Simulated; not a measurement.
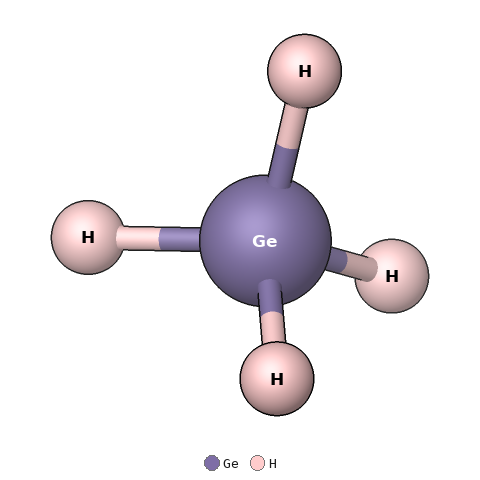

Computed geometry: PBE0-D4/def2-TZVP optimisation. No frequency run is at hand to confirm it as a minimum. Level of theory: RKS PBE0-D4/def2-TZVPPD.

What does the calculation give?

The species is GeH4.
- HOMO energy (Kohn–Sham orbital): −9.65 eV
- LUMO energy (Kohn–Sham orbital): 0.24 eV
- HOMO–LUMO gap: 9.88 eV

Time and hardware: the PBE0-D4/def2-TZVPPD run behind this (5 atoms in its input) took 0.5 s of wall time on 4 threads of Arm Neoverse V2. The host was shared, so the time is rough. The program was a development build.
